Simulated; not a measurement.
**CH7InN2: density, localisation and related maps**

```
atom    x (Å)    y (Å)    z (Å)
   N  -0.5622   0.9115  -0.3220
   C  -0.7125  -0.0251   0.8455
   N   0.4555  -0.8371   0.9507
  In   1.0568  -0.7273  -1.0798
   H  -0.0977   1.7693  -0.0424
   H  -1.4478   1.1640  -0.7501
   H  -1.5888  -0.6383   0.6001
   H  -0.9428   0.5273   1.7643
   H   1.1199  -0.4256   1.5941
   H   2.5830   0.0025  -1.4169
   H   0.1365  -1.7212  -2.1436
```

Geometry: PBE0-D4/def2-TZVP; core potentials replace the inner electrons of In.

All numbers below come from an electronic-structure code, RKS PBE0-D4/def2-TZVPP.

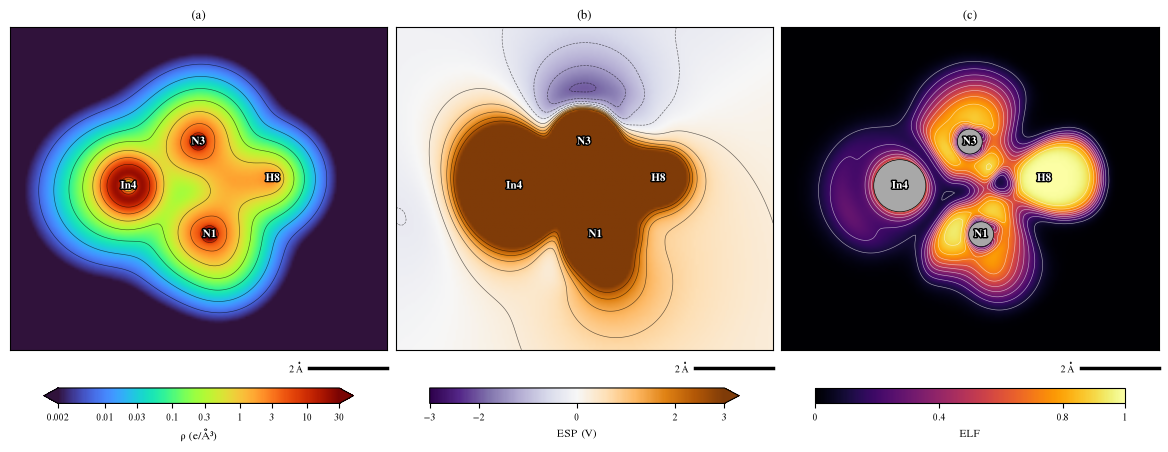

Figure 1. (a) electron density; (b) molecular electrostatic potential; (c) ELF on the plane of atoms N1, In4 and N3. Grey discs cover the atomic cores in the ELF map.

Q: Describe what can be read from this map.

A:
- The section cuts through N, In and H sites.
- In–N (2.12 Å): the density is about 0.65 e/Å³ at the midpoint; the ELF peaks at about 0.85 in the valence shell of N, 0.7 Å from its nucleus, and drops to about 0.15 between the two atoms.
- In–N (2.43 Å): ρ is about 0.32 e/Å³ halfway; the ELF peaks at about 0.90 in the valence shell of N, 0.6 Å from its nucleus, and drops to about 0.10 between the two atoms.
- In this plane, outside the dense part of the molecule, the potential is most negative (−2.0 V) near N3.

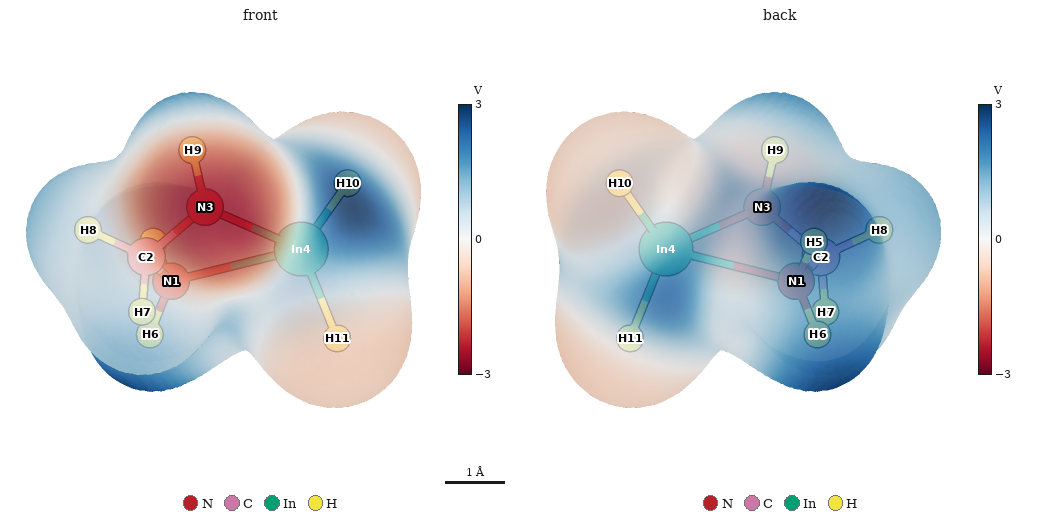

Figure 2. The electrostatic potential painted on the density surface at 0.004 e/bohr³, seen from the front and from behind; the colour scale runs from red (negative) to blue (positive).

Q: Describe the electrostatic potential map.

A: The most negative region (about −2.4 V) lies over N3, the most positive (about +2.8 V) over In4, H5 and H6. N3 is a likely acceptor of a hydrogen bond.

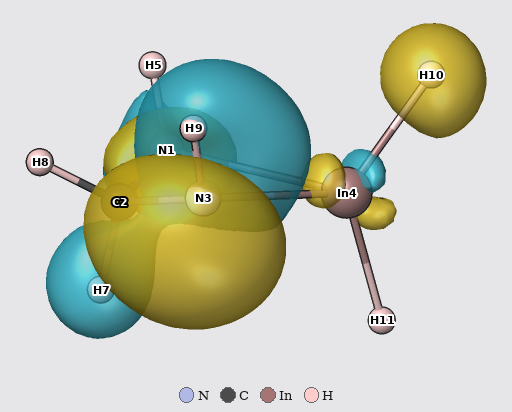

Figure 3. One frontier orbital at ±0.1 Å⁻³ᐟ² (yellow and cyan are the two phases), seen from one side.

Q: Which orbital is it: HOMO or LUMO?

A: The HOMO, at −6.21 eV. By Hirshfeld shares it lies mainly on N3 (about 65 %), In4 (about 10 %), C2 (about 5 %) and N1 (about 5 %).

The PBE0-D4/def2-TZVPP single point behind this (11 atoms in its input) needed 1.6 s of wall time on 4 threads of Intel Xeon 6975P-C. Launch command: `dft run in.yaml --threads 4 --pin off --events-out ev --progress --plain --max-ram 10444MiB`. The host was shared with other jobs. The program was a development build.
